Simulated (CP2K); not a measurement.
**C3H4F2 (SMILES C/C(F)=C\F): AM1**

What is the vertical ionisation energy of C3H4F2 at AM1? 

The results are computed with CP2K 2026.2.

1 further run of the same task is left out (set aside as unsound or not needed).

### Step 1. The system as given

C3H4F2: 9 atoms, total charge 0, spin state singlet. SMILES: `C/C(F)=C\F`. The coordinates come from a PBE0-D4/def2-TZVP relaxation.

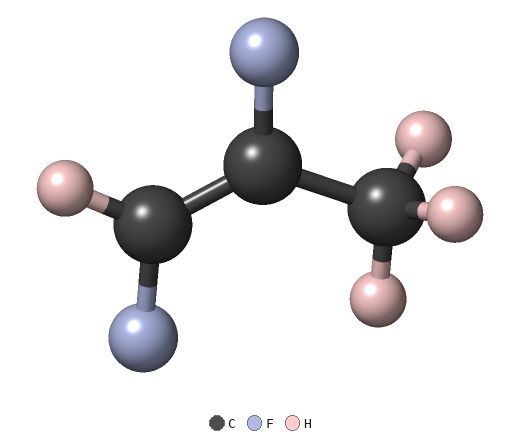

The structure, seen from a chosen angle (carbon dark grey, fluorine light blue, hydrogen pink).

### Step 2. The energy at AM1

The input, calc.inp:

```
&FORCE_EVAL
  METHOD QS
  &DFT
    &QS
      METHOD AM1
      EPS_DEFAULT 1.0E-10
      &SE
        &COULOMB
          CUTOFF [angstrom] 50
          RC_RANGE [angstrom] 0
        &END COULOMB
        &EXCHANGE
          CUTOFF [angstrom] 50
          RC_RANGE [angstrom] 0
        &END EXCHANGE
      &END SE
    &END QS
    # cluster boundary conditions
    &POISSON
      PERIODIC NONE
      POISSON_SOLVER ANALYTIC
    &END POISSON
    # self-consistent field
    &SCF
      SCF_GUESS ATOMIC
      EPS_SCF 1.0E-06
      MAX_SCF 80
      &DIAGONALIZATION
        ALGORITHM STANDARD
      &END DIAGONALIZATION
      &MIXING
        METHOD DIRECT_P_MIXING
        ALPHA 0.4
      &END MIXING
    &END SCF
    &PRINT
      &MOMENTS
        PERIODIC F
        REFERENCE COM
        MAX_MOMENT 1
      &END MOMENTS
      &MO ON
        ENERGIES T
        OCCUPATION_NUMBERS T
        NDIGITS 6
        &EACH
          QS_SCF 0
        &END EACH
        ADD_LAST NUMERIC
      &END MO
      &HIRSHFELD OFF
      &END HIRSHFELD
    &END PRINT
  &END DFT
  # atoms, cell and kinds
  &SUBSYS
    # vacuum box
    &CELL
      ABC 13.3 13.7 13.2
      PERIODIC NONE
    &END CELL
    &COORD
      C     -0.083600    -0.905600    -0.707100
      C      0.463600     0.193800     0.110900
      F      1.803900     0.306600     0.067200
      C     -0.190800     1.061800     0.864700
      F     -1.525900     1.018200     0.962800
      H     -1.168900    -0.934100    -0.623300
      H      0.324300    -1.864700    -0.376800
      H      0.189000    -0.770100    -1.757300
      H      0.276900     1.847900     1.441900
    &END COORD
    &TOPOLOGY
      &CENTER_COORDINATES
      &END CENTER_COORDINATES
    &END TOPOLOGY
  &END SUBSYS
&END FORCE_EVAL

&GLOBAL
  PROJECT_NAME calc
  RUN_TYPE ENERGY
  PRINT_LEVEL MEDIUM
&END GLOBAL
```

The run is started by

```
$ OMP_NUM_THREADS=1 cp2k.psmp calc.inp > calc.out
```

Output:

```text
CP2K| version string:                                       CP2K version 2026.2
[...]
 GLOBAL| Method name                                                        CP2K
[...]
 GLOBAL| Run type                                                         ENERGY
[...]
                             - Atoms:                                          9
[...]
                             - Spherical basis functions:                     24
[...]
 Number of electrons:                                                         30
[...]
     1 P_Mix/Diag. 0.40E+00    0.0     0.82368554       -44.8847836733 -4.49E+01
[...]
    15 DIIS/Diag.  0.19E-06    0.0     0.00000038       -51.7870993281 -2.46E-11
  *** SCF run converged in    15 steps ***
  Core-core repulsion energy [eV]:                           2280.50637060350300
  Core Hamiltonian energy [eV]:                             -2300.06659886607167
  Two-electron integral energy [eV]:                        -2779.27682074314316
  Electronic energy [eV]:                                   -3689.70500923764303
  Total energy [eV]:                                        -1409.19863863414048
  Atomic reference energy [eV]:                              1405.52145080766718
  Heat of formation [kcal/mol]:                               -84.79797247779473
[...]
 SE_DIPOLE| Moment [Debye]          0.08966934       0.37523372       0.28898340
 SE_DIPOLE| Derivative [a.u.]       0.00000000       0.00000000       0.00000000
 ENERGY| Total FORCE_EVAL ( QS ) energy [hartree]            -51.787099328085404
[...]
```

Wall time 0.2 s (1 thread of Arm Neoverse V2, shared host).

### Step 3. The doublet cation at the same level

The input, gas.inp:

```
&GLOBAL
    PROJECT gas
    RUN_TYPE ENERGY
    PRINT_LEVEL MEDIUM
&END GLOBAL

&FORCE_EVAL
    METHOD QUICKSTEP
    &DFT
        CHARGE 1
        MULTIPLICITY 2
        UKS T
        &QS
            METHOD AM1
            EPS_DEFAULT 1.0E-10
            &SE
                &COULOMB
                    CUTOFF [angstrom] 50
                    RC_RANGE [angstrom] 0
                &END COULOMB
                &EXCHANGE
                    CUTOFF [angstrom] 50
                    RC_RANGE [angstrom] 0
                &END EXCHANGE
            &END SE
        &END QS
        &POISSON
            PERIODIC NONE
            POISSON_SOLVER ANALYTIC
        &END POISSON
        # SCF settings
        &SCF
            SCF_GUESS ATOMIC
            EPS_SCF 1.0E-06
            MAX_SCF 80
            &DIAGONALIZATION
                ALGORITHM STANDARD
            &END DIAGONALIZATION
            &MIXING
                METHOD DIRECT_P_MIXING
                ALPHA 0.4
            &END MIXING
        &END SCF
        &PRINT
            &MOMENTS
                PERIODIC F
                REFERENCE COM
                MAX_MOMENT 1
            &END MOMENTS
            &MO ON
                ENERGIES T
                OCCUPATION_NUMBERS T
                NDIGITS 6
                &EACH
                    QS_SCF 0
                &END EACH
                ADD_LAST NUMERIC
            &END MO
            &HIRSHFELD OFF
            &END HIRSHFELD
        &END PRINT
    &END DFT
    &SUBSYS
        # vacuum box
        &CELL
            ABC 13.3 13.7 13.2
            PERIODIC NONE
        &END CELL
        &COORD
            C     -0.083600    -0.905600    -0.707100
            C      0.463600     0.193800     0.110900
            F      1.803900     0.306600     0.067200
            C     -0.190800     1.061800     0.864700
            F     -1.525900     1.018200     0.962800
            H     -1.168900    -0.934100    -0.623300
            H      0.324300    -1.864700    -0.376800
            H      0.189000    -0.770100    -1.757300
            H      0.276900     1.847900     1.441900
        &END COORD
        &TOPOLOGY
            &CENTER_COORDINATES
            &END CENTER_COORDINATES
        &END TOPOLOGY
    &END SUBSYS
&END FORCE_EVAL
```

The run is started by

```
$ OMP_NUM_THREADS=1 cp2k.psmp gas.inp > gas.out
```

Output:

```text
CP2K| version string:                                       CP2K version 2026.2
[...]
 GLOBAL| Method name                                                        CP2K
[...]
 GLOBAL| Run type                                                         ENERGY
[...]
                             - Atoms:                                          9
[...]
                             - Spherical basis functions:                     24
[...]
 Number of electrons:                                                         15
[...]
     1 P_Mix/Diag. 0.40E+00    0.0     0.40070544       -44.3048349001 -4.43E+01
[...]
    18 DIIS/Diag.  0.29E-06    0.0     0.00000064       -51.4356434228 -7.94E-11
  *** SCF run converged in    18 steps ***
  Core-core repulsion energy [eV]:                           2280.50637060350300
  Core Hamiltonian energy [eV]:                             -2250.61759448192379
  Two-electron integral energy [eV]:                        -2859.04762641576644
  Electronic energy [eV]:                                   -3680.14140768980678
  Total energy [eV]:                                        -1399.63503708630424
  Atomic reference energy [eV]:                              1405.52145080766718
  Heat of formation [kcal/mol]:                               135.74393593480360
[...]
 SE_DIPOLE| Moment [Debye]          0.03808916       0.11511884       0.08734267
 SE_DIPOLE| Derivative [a.u.]       0.00000000       0.00000000       0.00000000
 ENERGY| Total FORCE_EVAL ( QS ) energy [hartree]            -51.435643422783031
[...]
```

Run time: 0.22 s. Hardware: 1 thread of Arm Neoverse V2, shared host.

### Step 4. Results

Level: AM1.

| quantity | value |
| --- | --- |
| singlet C3H4F2: total energy | -51.78710 Eh |
| singlet C3H4F2: dipole moment | 0.48 D |
| singlet C3H4F2: HOMO energy | -9.84 eV |
| singlet C3H4F2: heat of formation | -84.8 kcal/mol |
| doublet cation: total energy | -51.43564 Eh |
| doublet cation: HOMO energy (highest over α and β) | -17.30 eV |
| doublet cation: heat of formation | 135.7 kcal/mol |
| vertical ionisation energy (to the doublet cation) | 9.564 eV |

What this shows: The vertical ionisation energy comes to 9.56 eV (221 kcal/mol).
